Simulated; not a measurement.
**Molecular dynamics, with input and output: ZnH3SClO (part 1 of 4)**

ZnH3SClO, computed with RKS PBE/def2-SVP.

It belongs to a series of runs on one base structure; here: dynamics from the highest image of the converged band. Figures and captions count atoms from 1; the log counts them from 0 in places.

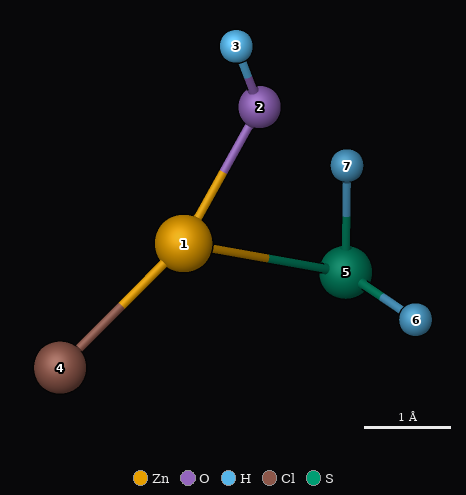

Figure 1. The structure as given in the input (ball-and-stick view, seen at a tilt; atoms are numbered from 1 in the order of the input). Sticks mark near contacts. Bond lengths as drawn: Cl–Zn 2.13 Å, H–O 0.97 Å, H–S 1.36 to 1.41 Å, O–Zn 1.84 Å and S–Zn 2.62 Å.

**Input**
```yaml
crystal:
  periodic: [false, false, false]
  atoms:
    - { symbol: Zn, position_ang: [0.173924, 0.044198, 0.091742] }
    - { symbol: O, position_ang: [-0.165633, -0.013018, 1.897124] }
    - { symbol: H, position_ang: [-1.038577, -0.264609, 2.246583] }
    - { symbol: Cl, position_ang: [-0.232198, -0.166074, -1.986485] }
    - { symbol: S, position_ang: [2.486648, 0.734956, 1.121742] }
    - { symbol: H, position_ang: [2.920313, -0.556835, 1.11001] }
    - { symbol: H, position_ang: [1.481824, 0.453382, 2.072383] }
basis:
  gaussian: { orbitals: def2-SVP }
hamiltonian:
  xc: pbe
md:
  timestep: 0.5
  n_steps: 200
  ensemble: nve
  temperature: 100.0
  initial_velocities: maxwell_boltzmann
  seed: 3352
```

Launch command:
```bash
dft run input.yaml --threads 2 --pin off --max-ram 3072MiB --backend cpu --events-out ev --progress --plain --runs-dir out
```

**The program's output**
```
Engine: dft, aarch64-unknown-linux-gnu
Functional definition: PBE
  parameter kappa = 0.804
  parameter beta = 0.06672455060314922
  exchange = pbe_x(kappa = kappa, mu = beta*pi^2/3)
  correlation = pbe_c(beta = beta)
1075 factors; their error is unknown
mean field evaluation 1: about -73831.4847 eV, gradient 7.3e1 eV
mean field evaluation 2: about -73732.6676 eV, gradient 2.0e2 eV
mean field evaluation 4: about -73839.6083 eV, gradient 2.2e1 eV
mean field evaluation 8: about -73840.3817 eV, gradient 8.8e-2 eV
mean field evaluation 16: about -73840.3290 eV, gradient 6.4e-5 eV
mean field -73840.32897960 eV, -2713.5820392278 hartree, gradient 6.4e-5 eV, S^2 0.000000; 0 other end points of the search recorded, 0 dependent functions left out
the calculation of the forces begins
reference -73840.32902181 eV, -2713.5820407788 hartree; 37, 37 occupied and 59, 59 virtual orbitals, 1075 factors
md step     0: t =     0.00 fs  T =   100.0 K  F+E_penalty+E_count = -73840.32897960 eV  E_kin = 0.064630 eV  conserved = -73840.26434960 eV  (27 SCF iters)
these checks for a lower state are left out or cut short: starts, cluster_reference, orbital_swaps, neighbouring_geometries, increment
1075 factors; their error is unknown
mean field -73840.32859512 eV, -2713.5820250982 hartree, gradient 7.6e-5 eV, S^2 0.000000; 0 other end points of the search recorded, 0 dependent functions left out
the calculation of the forces begins
reference -73840.32863732 eV, -2713.5820266490 hartree; 37, 37 occupied and 59, 59 virtual orbitals, 1075 factors
md step     1: t =     0.50 fs  T =    99.4 K  F+E_penalty+E_count = -73840.32859512 eV  E_kin = 0.064250 eV  conserved = -73840.26434482 eV  (27 SCF iters)
[... from here on the SCF iterations and repeated set-up lines of each step are left out, up to the last step ...]
md step     2: t =     1.00 fs  T =    97.3 K  F+E_penalty+E_count = -73840.32719667 eV  E_kin = 0.062867 eV  conserved = -73840.26432967 eV  (26 SCF iters)
md step     3: t =     1.50 fs  T =    93.9 K  F+E_penalty+E_count = -73840.32502535 eV  E_kin = 0.060717 eV  conserved = -73840.26430868 eV  (26 SCF iters)
md step     4: t =     2.00 fs  T =    89.9 K  F+E_penalty+E_count = -73840.32241431 eV  E_kin = 0.058127 eV  conserved = -73840.26428740 eV  (26 SCF iters)
md step     5: t =     2.50 fs  T =    85.8 K  F+E_penalty+E_count = -73840.31970175 eV  E_kin = 0.055431 eV  conserved = -73840.26427064 eV  (26 SCF iters)
md step     6: t =     3.00 fs  T =    81.8 K  F+E_penalty+E_count = -73840.31715551 eV  E_kin = 0.052895 eV  conserved = -73840.26426099 eV  (26 SCF iters)
md step     7: t =     3.50 fs  T =    78.4 K  F+E_penalty+E_count = -73840.31493136 eV  E_kin = 0.050673 eV  conserved = -73840.26425847 eV  (26 SCF iters)
md step     8: t =     4.00 fs  T =    75.5 K  F+E_penalty+E_count = -73840.31307120 eV  E_kin = 0.048810 eV  conserved = -73840.26426144 eV  (26 SCF iters)
md step     9: t =     4.50 fs  T =    73.1 K  F+E_penalty+E_count = -73840.31153018 eV  E_kin = 0.047263 eV  conserved = -73840.26426729 eV  (26 SCF iters)
md step    10: t =     5.00 fs  T =    71.1 K  F+E_penalty+E_count = -73840.31021655 eV  E_kin = 0.045943 eV  conserved = -73840.26427380 eV  (26 SCF iters)
md step    11: t =     5.50 fs  T =    69.2 K  F+E_penalty+E_count = -73840.30902714 eV  E_kin = 0.044748 eV  conserved = -73840.26427944 eV  (26 SCF iters)
md step    12: t =     6.00 fs  T =    67.4 K  F+E_penalty+E_count = -73840.30787224 eV  E_kin = 0.043589 eV  conserved = -73840.26428328 eV  (26 SCF iters)
md step    13: t =     6.50 fs  T =    65.6 K  F+E_penalty+E_count = -73840.30669083 eV  E_kin = 0.042406 eV  conserved = -73840.26428469 eV  (26 SCF iters)
md step    14: t =     7.00 fs  T =    63.7 K  F+E_penalty+E_count = -73840.30546113 eV  E_kin = 0.041178 eV  conserved = -73840.26428310 eV  (26 SCF iters)
md step    15: t =     7.50 fs  T =    61.8 K  F+E_penalty+E_count = -73840.30420946 eV  E_kin = 0.039931 eV  conserved = -73840.26427800 eV  (26 SCF iters)
md step    16: t =     8.00 fs  T =    60.0 K  F+E_penalty+E_count = -73840.30301693 eV  E_kin = 0.038747 eV  conserved = -73840.26426947 eV  (26 SCF iters)
md step    17: t =     8.50 fs  T =    58.4 K  F+E_penalty+E_count = -73840.30201768 eV  E_kin = 0.037759 eV  conserved = -73840.26425852 eV  (27 SCF iters)
md step    18: t =     9.00 fs  T =    57.5 K  F+E_penalty+E_count = -73840.30138294 eV  E_kin = 0.037136 eV  conserved = -73840.26424732 eV  (22 SCF iters)
md step    19: t =     9.50 fs  T =    57.3 K  F+E_penalty+E_count = -73840.30128700 eV  E_kin = 0.037048 eV  conserved = -73840.26423885 eV  (22 SCF iters)
md step    20: t =    10.00 fs  T =    58.2 K  F+E_penalty+E_count = -73840.30185950 eV  E_kin = 0.037623 eV  conserved = -73840.26423657 eV  (22 SCF iters)
md step    21: t =    10.50 fs  T =    60.2 K  F+E_penalty+E_count = -73840.30313396 eV  E_kin = 0.038891 eV  conserved = -73840.26424270 eV  (28 SCF iters)
md step    22: t =    11.00 fs  T =    63.1 K  F+E_penalty+E_count = -73840.30501237 eV  E_kin = 0.040755 eV  conserved = -73840.26425756 eV  (22 SCF iters)
md step    23: t =    11.50 fs  T =    66.5 K  F+E_penalty+E_count = -73840.30726131 eV  E_kin = 0.042983 eV  conserved = -73840.26427864 eV  (23 SCF iters)
md step    24: t =    12.00 fs  T =    70.0 K  F+E_penalty+E_count = -73840.30954953 eV  E_kin = 0.045248 eV  conserved = -73840.26430153 eV  (26 SCF iters)
md step    25: t =    12.50 fs  T =    73.0 K  F+E_penalty+E_count = -73840.31151872 eV  E_kin = 0.047198 eV  conserved = -73840.26432063 eV  (25 SCF iters)
md step    26: t =    13.00 fs  T =    75.1 K  F+E_penalty+E_count = -73840.31286864 eV  E_kin = 0.048537 eV  conserved = -73840.26433158 eV  (26 SCF iters)
md step    27: t =    13.50 fs  T =    76.0 K  F+E_penalty+E_count = -73840.31342652 eV  E_kin = 0.049094 eV  conserved = -73840.26433235 eV  (26 SCF iters)
md step    28: t =    14.00 fs  T =    75.6 K  F+E_penalty+E_count = -73840.31317951 eV  E_kin = 0.048856 eV  conserved = -73840.26432388 eV  (26 SCF iters)
md step    29: t =    14.50 fs  T =    74.2 K  F+E_penalty+E_count = -73840.31226060 eV  E_kin = 0.047951 eV  conserved = -73840.26430953 eV  (26 SCF iters)
md step    30: t =    15.00 fs  T =    72.1 K  F+E_penalty+E_count = -73840.31089574 eV  E_kin = 0.046602 eV  conserved = -73840.26429391 eV  (26 SCF iters)
md step    31: t =    15.50 fs  T =    69.7 K  F+E_penalty+E_count = -73840.30933166 eV  E_kin = 0.045050 eV  conserved = -73840.26428133 eV  (23 SCF iters)
md step    32: t =    16.00 fs  T =    67.3 K  F+E_penalty+E_count = -73840.30776745 eV  E_kin = 0.043493 eV  conserved = -73840.26427469 eV  (23 SCF iters)
md step    33: t =    16.50 fs  T =    65.0 K  F+E_penalty+E_count = -73840.30630930 eV  E_kin = 0.042035 eV  conserved = -73840.26427460 eV  (22 SCF iters)
md step    34: t =    17.00 fs  T =    62.9 K  F+E_penalty+E_count = -73840.30495935 eV  E_kin = 0.040680 eV  conserved = -73840.26427975 eV  (21 SCF iters)
md step    35: t =    17.50 fs  T =    60.9 K  F+E_penalty+E_count = -73840.30363702 eV  E_kin = 0.039350 eV  conserved = -73840.26428735 eV  (22 SCF iters)
md step    36: t =    18.00 fs  T =    58.7 K  F+E_penalty+E_count = -73840.30222317 eV  E_kin = 0.037929 eV  conserved = -73840.26429420 eV  (23 SCF iters)
md step    37: t =    18.50 fs  T =    56.2 K  F+E_penalty+E_count = -73840.30061044 eV  E_kin = 0.036313 eV  conserved = -73840.26429782 eV  (22 SCF iters)
md step    38: t =    19.00 fs  T =    53.3 K  F+E_penalty+E_count = -73840.29874330 eV  E_kin = 0.034446 eV  conserved = -73840.26429691 eV  (23 SCF iters)
md step    39: t =    19.50 fs  T =    50.0 K  F+E_penalty+E_count = -73840.29663822 eV  E_kin = 0.032347 eV  conserved = -73840.26429154 eV  (23 SCF iters)
md step    40: t =    20.00 fs  T =    46.6 K  F+E_penalty+E_count = -73840.29438274 eV  E_kin = 0.030100 eV  conserved = -73840.26428264 eV  (23 SCF iters)
md step    41: t =    20.50 fs  T =    43.1 K  F+E_penalty+E_count = -73840.29212051 eV  E_kin = 0.027849 eV  conserved = -73840.26427148 eV  (22 SCF iters)
md step    42: t =    21.00 fs  T =    39.9 K  F+E_penalty+E_count = -73840.29003086 eV  E_kin = 0.025771 eV  conserved = -73840.26425936 eV  (22 SCF iters)
md step    43: t =    21.50 fs  T =    37.2 K  F+E_penalty+E_count = -73840.28830726 eV  E_kin = 0.024060 eV  conserved = -73840.26424775 eV  (20 SCF iters)
md step    44: t =    22.00 fs  T =    35.4 K  F+E_penalty+E_count = -73840.28713425 eV  E_kin = 0.022896 eV  conserved = -73840.26423836 eV  (20 SCF iters)
md step    45: t =    22.50 fs  T =    34.7 K  F+E_penalty+E_count = -73840.28666021 eV  E_kin = 0.022427 eV  conserved = -73840.26423307 eV  (20 SCF iters)
md step    46: t =    23.00 fs  T =    35.2 K  F+E_penalty+E_count = -73840.28696796 eV  E_kin = 0.022734 eV  conserved = -73840.26423348 eV  (29 SCF iters)
md step    47: t =    23.50 fs  T =    36.8 K  F+E_penalty+E_count = -73840.28805032 eV  E_kin = 0.023810 eV  conserved = -73840.26424023 eV  (20 SCF iters)
md step    48: t =    24.00 fs  T =    39.5 K  F+E_penalty+E_count = -73840.28980027 eV  E_kin = 0.025548 eV  conserved = -73840.26425256 eV  (20 SCF iters)
md step    49: t =    24.50 fs  T =    42.9 K  F+E_penalty+E_count = -73840.29202272 eV  E_kin = 0.027754 eV  conserved = -73840.26426829 eV  (22 SCF iters)
md step    50: t =    25.00 fs  T =    46.7 K  F+E_penalty+E_count = -73840.29446816 eV  E_kin = 0.030184 eV  conserved = -73840.26428432 eV  (22 SCF iters)
md step    51: t =    25.50 fs  T =    50.4 K  F+E_penalty+E_count = -73840.29688134 eV  E_kin = 0.032584 eV  conserved = -73840.26429747 eV  (23 SCF iters)
md step    52: t =    26.00 fs  T =    53.8 K  F+E_penalty+E_count = -73840.29905318 eV  E_kin = 0.034748 eV  conserved = -73840.26430489 eV  (27 SCF iters)
md step    53: t =    26.50 fs  T =    56.6 K  F+E_penalty+E_count = -73840.30086385 eV  E_kin = 0.036558 eV  conserved = -73840.26430540 eV  (26 SCF iters)
md step    54: t =    27.00 fs  T =    58.8 K  F+E_penalty+E_count = -73840.30230278 eV  E_kin = 0.038003 eV  conserved = -73840.26429965 eV  (26 SCF iters)
md step    55: t =    27.50 fs  T =    60.6 K  F+E_penalty+E_count = -73840.30345861 eV  E_kin = 0.039168 eV  conserved = -73840.26429022 eV  (26 SCF iters)
md step    56: t =    28.00 fs  T =    62.2 K  F+E_penalty+E_count = -73840.30447816 eV  E_kin = 0.040197 eV  conserved = -73840.26428116 eV  (23 SCF iters)
md step    57: t =    28.50 fs  T =    63.8 K  F+E_penalty+E_count = -73840.30550394 eV  E_kin = 0.041228 eV  conserved = -73840.26427630 eV  (22 SCF iters)
md step    58: t =    29.00 fs  T =    65.5 K  F+E_penalty+E_count = -73840.30661122 eV  E_kin = 0.042333 eV  conserved = -73840.26427839 eV  (23 SCF iters)
md step    59: t =    29.50 fs  T =    67.3 K  F+E_penalty+E_count = -73840.30776651 eV  E_kin = 0.043479 eV  conserved = -73840.26428756 eV  (22 SCF iters)
md step    60: t =    30.00 fs  T =    68.9 K  F+E_penalty+E_count = -73840.30882532 eV  E_kin = 0.044524 eV  conserved = -73840.26430134 eV  (22 SCF iters)
md step    61: t =    30.50 fs  T =    70.0 K  F+E_penalty+E_count = -73840.30957106 eV  E_kin = 0.045256 eV  conserved = -73840.26431552 eV  (26 SCF iters)
md step    62: t =    31.00 fs  T =    70.3 K  F+E_penalty+E_count = -73840.30978088 eV  E_kin = 0.045455 eV  conserved = -73840.26432569 eV  (26 SCF iters)
md step    63: t =    31.50 fs  T =    69.6 K  F+E_penalty+E_count = -73840.30929508 eV  E_kin = 0.044966 eV  conserved = -73840.26432864 eV  (26 SCF iters)
md step    64: t =    32.00 fs  T =    67.7 K  F+E_penalty+E_count = -73840.30806747 eV  E_kin = 0.043744 eV  conserved = -73840.26432330 eV  (27 SCF iters)
md step    65: t =    32.50 fs  T =    64.8 K  F+E_penalty+E_count = -73840.30618317 eV  E_kin = 0.041872 eV  conserved = -73840.26431069 eV  (27 SCF iters)
md step    66: t =    33.00 fs  T =    61.2 K  F+E_penalty+E_count = -73840.30384205 eV  E_kin = 0.039549 eV  conserved = -73840.26429353 eV  (27 SCF iters)
md step    67: t =    33.50 fs  T =    57.3 K  F+E_penalty+E_count = -73840.30131566 eV  E_kin = 0.037040 eV  conserved = -73840.26427535 eV  (27 SCF iters)
md step    68: t =    34.00 fs  T =    53.6 K  F+E_penalty+E_count = -73840.29889115 eV  E_kin = 0.034632 eV  conserved = -73840.26425960 eV  (22 SCF iters)
md step    69: t =    34.50 fs  T =    50.4 K  F+E_penalty+E_count = -73840.29681716 eV  E_kin = 0.032568 eV  conserved = -73840.26424877 eV  (22 SCF iters)
md step    70: t =    35.00 fs  T =    48.0 K  F+E_penalty+E_count = -73840.29526498 eV  E_kin = 0.031021 eV  conserved = -73840.26424390 eV  (22 SCF iters)
md step    71: t =    35.50 fs  T =    46.5 K  F+E_penalty+E_count = -73840.29431265 eV  E_kin = 0.030068 eV  conserved = -73840.26424454 eV  (29 SCF iters)
md step    72: t =    36.00 fs  T =    46.0 K  F+E_penalty+E_count = -73840.29395218 eV  E_kin = 0.029703 eV  conserved = -73840.26424929 eV  (24 SCF iters)
md step    73: t =    36.50 fs  T =    46.2 K  F+E_penalty+E_count = -73840.29411159 eV  E_kin = 0.029855 eV  conserved = -73840.26425626 eV  (24 SCF iters)
md step    74: t =    37.00 fs  T =    47.1 K  F+E_penalty+E_count = -73840.29468231 eV  E_kin = 0.030418 eV  conserved = -73840.26426406 eV  (23 SCF iters)
md step    75: t =    37.50 fs  T =    48.4 K  F+E_penalty+E_count = -73840.29554171 eV  E_kin = 0.031270 eV  conserved = -73840.26427161 eV  (24 SCF iters)
md step    76: t =    38.00 fs  T =    50.0 K  F+E_penalty+E_count = -73840.29657059 eV  E_kin = 0.032293 eV  conserved = -73840.26427795 eV  (27 SCF iters)
md step    77: t =    38.50 fs  T =    51.7 K  F+E_penalty+E_count = -73840.29766903 eV  E_kin = 0.033387 eV  conserved = -73840.26428199 eV  (26 SCF iters)
md step    78: t =    39.00 fs  T =    53.4 K  F+E_penalty+E_count = -73840.29877408 eV  E_kin = 0.034492 eV  conserved = -73840.26428249 eV  (27 SCF iters)
md step    79: t =    39.50 fs  T =    55.1 K  F+E_penalty+E_count = -73840.29987749 eV  E_kin = 0.035598 eV  conserved = -73840.26427919 eV  (26 SCF iters)
md step    80: t =    40.00 fs  T =    56.9 K  F+E_penalty+E_count = -73840.30103244 eV  E_kin = 0.036760 eV  conserved = -73840.26427272 eV  (23 SCF iters)
md step    81: t =    40.50 fs  T =    58.9 K  F+E_penalty+E_count = -73840.30234200 eV  E_kin = 0.038077 eV  conserved = -73840.26426525 eV  (23 SCF iters)
md step    82: t =    41.00 fs  T =    61.4 K  F+E_penalty+E_count = -73840.30392424 eV  E_kin = 0.039664 eV  conserved = -73840.26425998 eV  (22 SCF iters)
md step    83: t =    41.50 fs  T =    64.4 K  F+E_penalty+E_count = -73840.30586161 eV  E_kin = 0.041602 eV  conserved = -73840.26426011 eV  (23 SCF iters)
md step    84: t =    42.00 fs  T =    67.9 K  F+E_penalty+E_count = -73840.30815046 eV  E_kin = 0.043883 eV  conserved = -73840.26426767 eV  (23 SCF iters)
md step    85: t =    42.50 fs  T =    71.8 K  F+E_penalty+E_count = -73840.31066908 eV  E_kin = 0.046386 eV  conserved = -73840.26428263 eV  (25 SCF iters)
md step    86: t =    43.00 fs  T =    75.6 K  F+E_penalty+E_count = -73840.31317868 eV  E_kin = 0.048876 eV  conserved = -73840.26430256 eV  (25 SCF iters)
md step    87: t =    43.50 fs  T =    79.0 K  F+E_penalty+E_count = -73840.31536201 eV  E_kin = 0.051039 eV  conserved = -73840.26432309 eV  (26 SCF iters)
md step    88: t =    44.00 fs  T =    81.3 K  F+E_penalty+E_count = -73840.31689238 eV  E_kin = 0.052553 eV  conserved = -73840.26433910 eV  (25 SCF iters)
md step    89: t =    44.50 fs  T =    82.3 K  F+E_penalty+E_count = -73840.31751470 eV  E_kin = 0.053168 eV  conserved = -73840.26434622 eV  (26 SCF iters)
md step    90: t =    45.00 fs  T =    81.7 K  F+E_penalty+E_count = -73840.31711390 eV  E_kin = 0.052772 eV  conserved = -73840.26434232 eV  (26 SCF iters)
md step    91: t =    45.50 fs  T =    79.6 K  F+E_penalty+E_count = -73840.31574761 eV  E_kin = 0.051419 eV  conserved = -73840.26432839 eV  (26 SCF iters)
md step    92: t =    46.00 fs  T =    76.3 K  F+E_penalty+E_count = -73840.31363056 eV  E_kin = 0.049322 eV  conserved = -73840.26430825 eV  (26 SCF iters)
md step    93: t =    46.50 fs  T =    72.4 K  F+E_penalty+E_count = -73840.31107480 eV  E_kin = 0.046788 eV  conserved = -73840.26428724 eV  (26 SCF iters)
md step    94: t =    47.00 fs  T =    68.3 K  F+E_penalty+E_count = -73840.30840673 eV  E_kin = 0.044136 eV  conserved = -73840.26427035 eV  (26 SCF iters)
md step    95: t =    47.50 fs  T =    64.4 K  F+E_penalty+E_count = -73840.30588946 eV  E_kin = 0.041629 eV  conserved = -73840.26426065 eV  (27 SCF iters)
md step    96: t =    48.00 fs  T =    61.0 K  F+E_penalty+E_count = -73840.30367537 eV  E_kin = 0.039417 eV  conserved = -73840.26425852 eV  (23 SCF iters)
md step    97: t =    48.50 fs  T =    58.1 K  F+E_penalty+E_count = -73840.30179944 eV  E_kin = 0.037537 eV  conserved = -73840.26426217 eV  (23 SCF iters)
md step    98: t =    49.00 fs  T =    55.6 K  F+E_penalty+E_count = -73840.30020742 eV  E_kin = 0.035939 eV  conserved = -73840.26426856 eV  (23 SCF iters)
md step    99: t =    49.50 fs  T =    53.4 K  F+E_penalty+E_count = -73840.29880245 eV  E_kin = 0.034528 eV  conserved = -73840.26427472 eV  (26 SCF iters)
md step   100: t =    50.00 fs  T =    51.4 K  F+E_penalty+E_count = -73840.29749098 eV  E_kin = 0.033212 eV  conserved = -73840.26427859 eV  (26 SCF iters)
md step   101: t =    50.50 fs  T =    49.4 K  F+E_penalty+E_count = -73840.29621489 eV  E_kin = 0.031936 eV  conserved = -73840.26427930 eV  (26 SCF iters)
md step   102: t =    51.00 fs  T =    47.5 K  F+E_penalty+E_count = -73840.29496504 eV  E_kin = 0.030688 eV  conserved = -73840.26427700 eV  (26 SCF iters)
md step   103: t =    51.50 fs  T =    45.7 K  F+E_penalty+E_count = -73840.29377968 eV  E_kin = 0.029507 eV  conserved = -73840.26427231 eV  (26 SCF iters)
md step   104: t =    52.00 fs  T =    44.0 K  F+E_penalty+E_count = -73840.29273489 eV  E_kin = 0.028469 eV  conserved = -73840.26426592 eV  (22 SCF iters)
md step   105: t =    52.50 fs  T =    42.8 K  F+E_penalty+E_count = -73840.29193389 eV  E_kin = 0.027675 eV  conserved = -73840.26425847 eV  (23 SCF iters)
md step   106: t =    53.00 fs  T =    42.2 K  F+E_penalty+E_count = -73840.29149722 eV  E_kin = 0.027247 eV  conserved = -73840.26425065 eV  (22 SCF iters)
md step   107: t =    53.50 fs  T =    42.3 K  F+E_penalty+E_count = -73840.29155077 eV  E_kin = 0.027307 eV  conserved = -73840.26424367 eV  (23 SCF iters)
```

Timing: the PBE/def2-SVP dynamics run behind this (7 atoms in its input) needed 5.3 min of wall time on 2 threads of Arm Neoverse V1, with a peak memory of 0.14 GiB. The host was shared, so the time is rough. The program was a development build.
